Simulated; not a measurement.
Cl···CH₆OSi (charge −1)

The calculation's input:

```
crystal:
  periodic: [false, false, false]
  atoms:
    - {symbol: Cl, position_ang: [0.669684, -2.477275, 0.279730]}
    - {symbol: C, position_ang: [-0.066099, 0.746327, 0.713006]}
    - {symbol: Si, position_ang: [-0.162794, -0.043113, -1.018978]}
    - {symbol: O, position_ang: [0.311659, 0.011467, 1.841660]}
    - {symbol: H, position_ang: [0.609033, 1.608852, 0.575891]}
    - {symbol: H, position_ang: [-1.067346, 1.186673, 0.861965]}
    - {symbol: H, position_ang: [-0.605508, 1.225051, -1.747374]}
    - {symbol: H, position_ang: [1.102562, -0.375035, -1.721793]}
    - {symbol: H, position_ang: [-1.281122, -0.973940, -1.315851]}
    - {symbol: H, position_ang: [0.489830, -0.908907, 1.531944]}
basis:
  gaussian: {orbitals: "def2-TZVPPD.json"}
total_charge: -1
hamiltonian: {xc: pbe0, dispersion: d4}
output: {orbitals: {seedname: orbitals}}
```

Run with:

```sh
dft run in.yaml --threads 8 --pin off --events-out ev --progress --plain --max-ram 19148MiB
```

The product side of a reaction path; geometry: PBE0-D4/def2-TZVPD; a saddle point, not a minimum.

Computed with RKS PBE0-D4/def2-TZVPPD.

> What can the converged electron density and electron localisation function tell about the bonding?

Cl1···H10 (2.01 Å): the density falls to about 0.27 e/Å³ on the way; the ELF dips to about 0.25 between them: a closed-shell contact with the geometry of a hydrogen bond.
C–O (1.40 Å): the density is about 2.1 e/Å³ at the midpoint, with its minimum of 1.8 e/Å³ about 0.5 Å from C; the ELF peaks at about 0.85 between the atoms; a polar covalent bond.
C–Si (1.91 Å): the density is about 0.93 e/Å³ at the midpoint; the ELF peaks at about 0.95 between the atoms: localised, covalent bonding.
O–H (0.99 Å): ρ is about 3.7 e/Å³ halfway; the ELF climbs to about 1 towards the hydrogen, as it does in any bond to H: a covalent bond by its length.

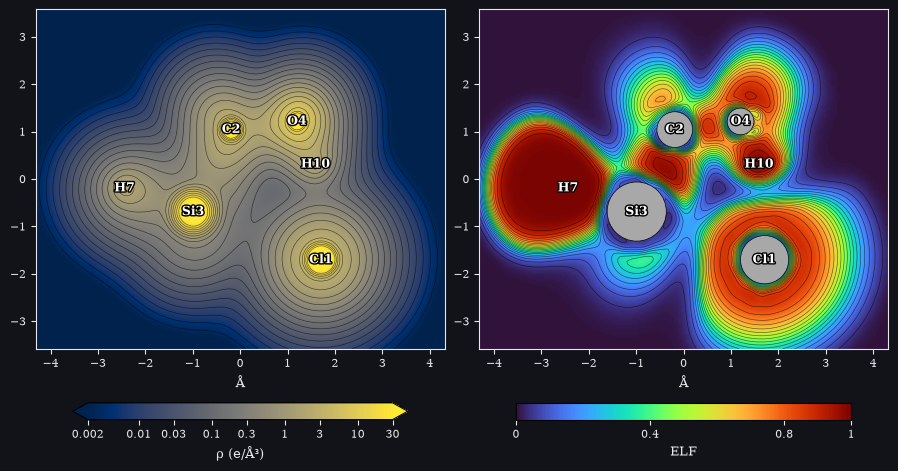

Computed electron density and electron localisation function on the plane of atoms Si3, C2 and O4, in this order. Grey discs cover the atomic cores in the ELF map. 

Run time: the PBE0-D4/def2-TZVPPD run behind this (10 atoms in its input) took 1.9 s of wall time on 8 threads of virtual AMD Turin. The host was shared with other jobs. The program was a development build.
